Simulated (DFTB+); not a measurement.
**C3H9P (trimethylphosphine) at DFTB1**

What is the energy change on altering one bond length of C3H9P (trimethylphosphine) at DFTB1? 

The results are computed with DFTB+ 25.1.

8 further runs of the same task are left out: 8 set aside as unsound or not needed.

### 1 Starting point

The species is C3H9P (13 atoms), meant as a singlet with charge 0. SMILES: `CP(C)C`. The coordinates come from a PBE0-D4/def2-TZVP relaxation.

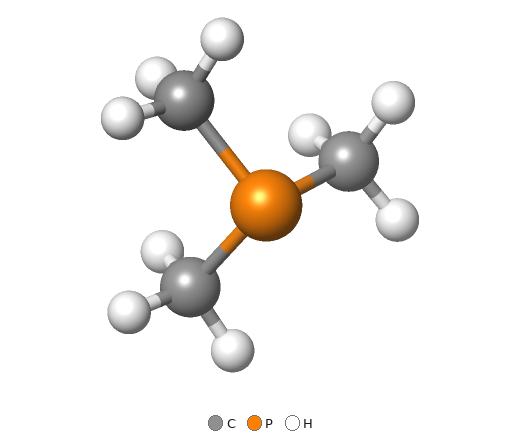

The structure, seen from a chosen angle (carbon grey, phosphorus orange, hydrogen white).

### 2 Energy and gradient at DFTB1

Input file mol.xyz:

```xyz
13

C     -0.507790     1.424650    -0.580040
P      0.643680    -0.007310    -0.657580
C      1.189840    -0.047290     1.098130
C     -0.581430    -1.378500    -0.620880
H     -1.049120     1.509250    -1.524840
H      0.063540     2.345260    -0.442500
H     -1.231580     1.332100     0.235540
H      0.346870    -0.034330     1.795870
H      1.781570    -0.947920     1.275770
H      1.829630     0.814300     1.301040
H     -0.059240    -2.331710    -0.513300
H     -1.127530    -1.405300    -1.566340
H     -1.298440    -1.273200     0.199130
```

Input file dftb_in.hsd:

```
Geometry = xyzFormat {
  <<< "mol.xyz"
}

Hamiltonian = DFTB {
  SCC = No
  SlaterKosterFiles = Type2FileNames {
    Prefix = "slakos/"
    Separator = ""
    Suffix = ".spl"
    LowerCaseTypeName = Yes
  }
  MaxAngularMomentum = {
    C = "p"
    P = "d"
    H = "s"
  }
  Filling = Fermi {
    Temperature [K] = 300
  }
}

Analysis = {
  PrintForces = Yes
}

Options = {
  WriteResultsTag = Yes
}

InputVersion = 25.1
```

The run is started by

```console
$ dftb+ > run.log
```

Log:

```text
|  DFTB+ development version (commit: a23bfb2)

Reading input file 'dftb_in.hsd'
Parser version: 14

--------------------------------------------------------------------------------
Reading SK-files:
./slakos/cc.spl
./slakos/cp.spl
./slakos/ch.spl
./slakos/pp.spl
./slakos/ph.spl
./slakos/hh.spl
Done.

Processed input in HSD format written to 'dftb_pin.hsd'

Starting initialization...
--------------------------------------------------------------------------------
OpenMP threads:              1
Chosen random seed:          330004337
Current stacksize:           unlimited
Mode:                        Static calculation
Self consistent charges:     No
Spin polarisation:           No
Nr. of up electrons:            13.000000
Nr. of down electrons:          13.000000
Periodic boundaries:         No
Electronic solver:           Relatively robust
Electronic temperature:              0.950045E-03 H      0.258520E-01 eV
Included shells:             C:  s, p
                             P:  s, p, d
                             H:  s
Extra options:
                             Mulliken analysis
                             Force calculation
Force type                   original

--------------------------------------------------------------------------------

***  Geometry step: 0

Total Energy:                      -10.3581347133 H         -281.8592 eV
Extrapolated to 0K:                -10.3581347133 H         -281.8592 eV
Total Mermin free energy:          -10.3581347133 H         -281.8592 eV
Force related energy:              -10.3581347133 H         -281.8592 eV

--------------------------------------------------------------------------------
--------------------------------------------------------------------------------
--------------------------------------------------------------------------------
Missing                                +       0.00 (100.0%)       0.00 (100.0%)
Total                                  =       0.00 (100.0%)       0.00 (100.0%)
--------------------------------------------------------------------------------
```

detailed.out:

```text
Fermi distribution function

 Total charge:     0.00000000

 Atomic gross charges (e)
 Atom           Charge
    1      -0.33070102
    2       0.07146700
    3      -0.33070277
    4      -0.33070172
    5       0.10143608
    6       0.10144808
    7       0.10399667
    8       0.10399572
    9       0.10144857
   10       0.10143553
   11       0.10143218
   12       0.10144941
   13       0.10399626

Nr. of electrons (up):     26.00000000
Atom populations (up)
 Atom       Population
    1       4.33070102
    2       4.92853300
    3       4.33070277
    4       4.33070172
    5       0.89856392
    6       0.89855192
    7       0.89600333
    8       0.89600428
    9       0.89855143
   10       0.89856447
   11       0.89856782
   12       0.89855059
   13       0.89600374

l-shell populations (up)
 Atom Sh.   l       Population
    1   1   0       1.31479885
    1   2   1       3.01590218
    2   1   0       1.63193921
    2   2   1       3.09829176
    2   3   2       0.19830203
    3   1   0       1.31479807
    3   2   1       3.01590470
    4   1   0       1.31479957
    4   2   1       3.01590216
    5   1   0       0.89856392
    6   1   0       0.89855192
    7   1   0       0.89600333
    8   1   0       0.89600428
    9   1   0       0.89855143
   10   1   0       0.89856447
   11   1   0       0.89856782
   12   1   0       0.89855059
   13   1   0       0.89600374

Orbital populations (up)
 Atom Sh.   l   m       Population  Label
    1   1   0   0       1.31479885  s
    1   2   1  -1       1.01537369  p_y
    1   2   1   0       1.00222112  p_z
    1   2   1   1       0.99830737  p_x
    2   1   0   0       1.63193921  s
    2   2   1  -1       0.84447353  p_y
    2   2   1   0       1.13294248  p_z
    2   2   1   1       1.12087575  p_x
    2   3   2  -2       0.02090187  d_xy
    2   3   2  -1       0.04773606  d_yz
    2   3   2   0       0.01560557  d_z2
    2   3   2   1       0.05867840  d_xz
    2   3   2   2       0.05538012  d_x2-y2
    3   1   0   0       1.31479807  s
    3   2   1  -1       1.00379523  p_y
    3   2   1   0       1.00146991  p_z
    3   2   1   1       1.01063956  p_x
    4   1   0   0       1.31479957  s
    4   2   1  -1       1.01471352  p_y
    4   2   1   0       1.00264451  p_z
    4   2   1   1       0.99854413  p_x
    5   1   0   0       0.89856392  s
    6   1   0   0       0.89855192  s
    7   1   0   0       0.89600333  s
    8   1   0   0       0.89600428  s
    9   1   0   0       0.89855143  s
   10   1   0   0       0.89856447  s
   11   1   0   0       0.89856782  s
   12   1   0   0       0.89855059  s
   13   1   0   0       0.89600374  s

Fermi level:                        -0.1454928726 H           -3.9591 eV
Band energy:                       -10.4607560138 H         -284.6517 eV
TS:                                  0.0000000000 H            0.0000 eV
Band free energy (E-TS):           -10.4607560138 H         -284.6517 eV
Extrapolated E(0K):                -10.4607560138 H         -284.6517 eV
Output electrons (q):     26.0000000000

Energy H0:                         -10.4607560138 H         -284.6517 eV
Total Electronic energy:           -10.4607560138 H         -284.6517 eV
Repulsive energy:                    0.1026213005 H            2.7925 eV
Total energy:                      -10.3581347133 H         -281.8592 eV
Extrapolated to 0:                 -10.3581347133 H         -281.8592 eV
Total Mermin free energy:          -10.3581347133 H         -281.8592 eV
Force related energy:              -10.3581347133 H         -281.8592 eV

Non-constrained calculation

Non-SCC calculation

Total Forces
    1     -0.002854869338      0.007084844596     -0.002530122668
    2      0.011750539458     -0.000134898363     -0.012003262356
    3      0.005569838799     -0.000233152121      0.005799773675
    4     -0.003227277268     -0.006846508636     -0.002741246214
    5     -0.003094398344      0.002301807262     -0.001096509869
    6     -0.001160199568      0.003755366722      0.000782131545
    7     -0.002397213522      0.001624783445      0.001211229662
    8     -0.000485768486     -0.000031591563      0.003101222504
    9      0.001433590854     -0.001622018178      0.003377540624
   10      0.001511492534      0.001444865543      0.003420942165
   11     -0.001355197519     -0.003707399593      0.000674475721
   12     -0.003210579393     -0.002104984353     -0.001161874663
   13     -0.002479958207     -0.001531114761      0.001165699874

Maximal derivative component:        0.120033E-01 au

Dipole moment:   -0.12917513    0.00147859    0.13195146 au
Dipole moment:   -0.32833046    0.00375819    0.33538717 Debye
```

Wall time 0.1 s (1 thread of Intel Xeon Platinum 8175M at 2.50GHz (Skylake/Cascade Lake), shared host).

### 3 The distorted shape at the same level

Input file mol.gen:

```
13 C
C P H
   1  1     -0.964841      0.688183     -0.690069
   2  2      0.186629     -0.743777     -0.767609
   3  1      0.732789     -0.783757      0.988101
   4  1     -1.038481     -2.114967     -0.730909
   5  3     -1.506171      0.772783     -1.634869
   6  3      0.063540      2.345260     -0.442500
   7  3     -1.688631      0.595633      0.125511
   8  3     -0.110181     -0.770797      1.685841
   9  3      1.324519     -1.684387      1.165741
  10  3      1.372579      0.077833      1.191011
  11  3     -0.516291     -3.068177     -0.623329
  12  3     -1.584581     -2.141767     -1.676369
  13  3     -1.755491     -2.009667      0.089101
```

Input file dftb_in.hsd:

```
# DFTB1 energy and gradient
Geometry = GenFormat {
  <<< "mol.gen"
}
Hamiltonian = DFTB {
  SCC = No
  SlaterKosterFiles = Type2FileNames {
    Prefix = "slakos/"
    Separator = ""
    Suffix = ".spl"
    LowerCaseTypeName = Yes
  }
  MaxAngularMomentum {
    C = "p"
    P = "d"
    H = "s"
  }
  Charge = 0
  Filling = Fermi {
    Temperature [K] = 300
  }
}
Analysis {
  PrintForces = Yes
}
Options {
  WriteResultsTag = Yes
}
InputVersion = 25.1
```

The run is started by

```console
$ dftb+ > run.log
```

Log:

```text
|  DFTB+ development version (commit: a23bfb2)

Reading input file 'dftb_in.hsd'
Parser version: 14

--------------------------------------------------------------------------------
Reading SK-files:
./slakos/cc.spl
./slakos/cp.spl
./slakos/ch.spl
./slakos/pp.spl
./slakos/ph.spl
./slakos/hh.spl
Done.

Processed input in HSD format written to 'dftb_pin.hsd'

Starting initialization...
--------------------------------------------------------------------------------
OpenMP threads:              1
Chosen random seed:          330004456
Current stacksize:           unlimited
Mode:                        Static calculation
Self consistent charges:     No
Spin polarisation:           No
Nr. of up electrons:            13.000000
Nr. of down electrons:          13.000000
Periodic boundaries:         No
Electronic solver:           Relatively robust
Electronic temperature:              0.950045E-03 H      0.258520E-01 eV
Included shells:             C:  s, p
                             P:  s, p, d
                             H:  s
Extra options:
                             Mulliken analysis
                             Force calculation
Force type                   original

--------------------------------------------------------------------------------

***  Geometry step: 0

Total Energy:                      -10.2331985639 H         -278.4595 eV
Extrapolated to 0K:                -10.2331985639 H         -278.4595 eV
Total Mermin free energy:          -10.2331985639 H         -278.4595 eV
Force related energy:              -10.2331985639 H         -278.4595 eV

--------------------------------------------------------------------------------
--------------------------------------------------------------------------------
--------------------------------------------------------------------------------
Missing                                +       0.00 (100.0%)       0.00 (100.0%)
Total                                  =       0.00 (100.0%)       0.00 (100.0%)
--------------------------------------------------------------------------------
```

detailed.out:

```text
Fermi distribution function

 Total charge:     0.00000000

 Atomic gross charges (e)
 Atom           Charge
    1      -0.19272016
    2       0.05674135
    3      -0.33093522
    4      -0.30431008
    5       0.11944989
    6      -0.09370421
    7       0.12608715
    8       0.10399757
    9       0.10125627
   10       0.10164709
   11       0.10741184
   12       0.10120693
   13       0.10387158

Nr. of electrons (up):     26.00000000
Atom populations (up)
 Atom       Population
    1       4.19272016
    2       4.94325865
    3       4.33093522
    4       4.30431008
    5       0.88055011
    6       1.09370421
    7       0.87391285
    8       0.89600243
    9       0.89874373
   10       0.89835291
   11       0.89258816
   12       0.89879307
   13       0.89612842

l-shell populations (up)
 Atom Sh.   l       Population
    1   1   0       1.38960650
    1   2   1       2.80311366
    2   1   0       1.62928407
    2   2   1       3.08573246
    2   3   2       0.22824212
    3   1   0       1.31491778
    3   2   1       3.01601745
    4   1   0       1.31280422
    4   2   1       2.99150586
    5   1   0       0.88055011
    6   1   0       1.09370421
    7   1   0       0.87391285
    8   1   0       0.89600243
    9   1   0       0.89874373
   10   1   0       0.89835291
   11   1   0       0.89258816
   12   1   0       0.89879307
   13   1   0       0.89612842

Orbital populations (up)
 Atom Sh.   l   m       Population  Label
    1   1   0   0       1.38960650  s
    1   2   1  -1       0.85211748  p_y
    1   2   1   0       0.99958971  p_z
    1   2   1   1       0.95140647  p_x
    2   1   0   0       1.62928407  s
    2   2   1  -1       0.82891601  p_y
    2   2   1   0       1.13300284  p_z
    2   2   1   1       1.12381362  p_x
    2   3   2  -2       0.01723040  d_xy
    2   3   2  -1       0.04819117  d_yz
    2   3   2   0       0.02051018  d_z2
    2   3   2   1       0.05889993  d_xz
    2   3   2   2       0.08341043  d_x2-y2
    3   1   0   0       1.31491778  s
    3   2   1  -1       1.00383123  p_y
    3   2   1   0       1.00155427  p_z
    3   2   1   1       1.01063195  p_x
    4   1   0   0       1.31280422  s
    4   2   1  -1       0.99419190  p_y
    4   2   1   0       1.00265647  p_z
    4   2   1   1       0.99465749  p_x
    5   1   0   0       0.88055011  s
    6   1   0   0       1.09370421  s
    7   1   0   0       0.87391285  s
    8   1   0   0       0.89600243  s
    9   1   0   0       0.89874373  s
   10   1   0   0       0.89835291  s
   11   1   0   0       0.89258816  s
   12   1   0   0       0.89879307  s
   13   1   0   0       0.89612842  s

Fermi level:                        -0.1980447510 H           -5.3891 eV
Band energy:                       -10.3327260181 H         -281.1678 eV
TS:                                  0.0000000000 H            0.0000 eV
Band free energy (E-TS):           -10.3327260181 H         -281.1678 eV
Extrapolated E(0K):                -10.3327260181 H         -281.1678 eV
Output electrons (q):     26.0000000000

Energy H0:                         -10.3327260181 H         -281.1678 eV
Total Electronic energy:           -10.3327260181 H         -281.1678 eV
Repulsive energy:                    0.0995274542 H            2.7083 eV
Total energy:                      -10.2331985639 H         -278.4595 eV
Extrapolated to 0:                 -10.2331985639 H         -278.4595 eV
Total Mermin free energy:          -10.2331985639 H         -278.4595 eV
Force related energy:              -10.2331985639 H         -278.4595 eV

Non-constrained calculation

Non-SCC calculation

Total Forces
    1      0.027469951518      0.034244683828      0.002548857099
    2      0.014088223839      0.015215139000     -0.010351198341
    3      0.005588184032     -0.000716692818      0.005934377751
    4     -0.007092263625     -0.004877222734     -0.002954846020
    5      0.000274566808      0.012067821635     -0.003828017893
    6     -0.037412809844     -0.060099896741     -0.008946626157
    7      0.000180682538      0.011047115553      0.006883641842
    8     -0.000469920414     -0.000044231551      0.003121675596
    9      0.001368252856     -0.001609247614      0.003391427022
   10      0.001527671458      0.001517442723      0.003340299353
   11      0.000047078958     -0.003128714774      0.000839158973
   12     -0.003120733933     -0.002039455760     -0.001119935121
   13     -0.002448884192     -0.001576740746      0.001141185896

Maximal derivative component:        0.600999E-01 au

Dipole moment:   -0.50026372   -0.60862984    0.06412189 au
Dipole moment:   -1.27154365   -1.54698286    0.16298160 Debye
```

Wall time 0.1 s (1 thread of Intel Xeon Platinum 8175M at 2.50GHz (Skylake/Cascade Lake), shared host).

### 4 Results

Level: DFTB1.

| quantity | value |
| --- | --- |
| first shape: total energy | -10.35813 Eh |
| first shape: dipole moment | 0.47 D |
| first shape: HOMO energy | -6.52 eV |
| first shape: LUMO energy | -1.39 eV |
| first shape: HOMO–LUMO gap | 5.13 eV |
| first shape: largest force on an atom | 0.864 eV/Å |
| distorted shape: total energy | -10.23320 Eh |
| distorted shape: dipole moment | 2.01 D |
| distorted shape: HOMO energy | -6.52 eV |
| distorted shape: LUMO energy | -4.26 eV |
| distorted shape: HOMO–LUMO gap | 2.27 eV |
| distorted shape: largest force on an atom | 3.669 eV/Å |
| energy change with the C1–H6 bond stretched from 1.092 to 1.966 Å | 3.400 eV |

What this shows: With the C1–H6 bond stretched from 1.092 to 1.966 Å the energy rises by 3.40 eV (328 kJ/mol). The first shape isn't relaxed at this level, so the change isn't measured from a minimum. The largest force (first shape) is 0.86 eV/Å: the shape isn't a stationary point for this species at this level. The dipole (first shape) comes from point charges on the atoms alone, without atomic dipoles, so it is partial. The dipole (distorted shape) comes from point charges on the atoms alone, without atomic dipoles, so it is partial.
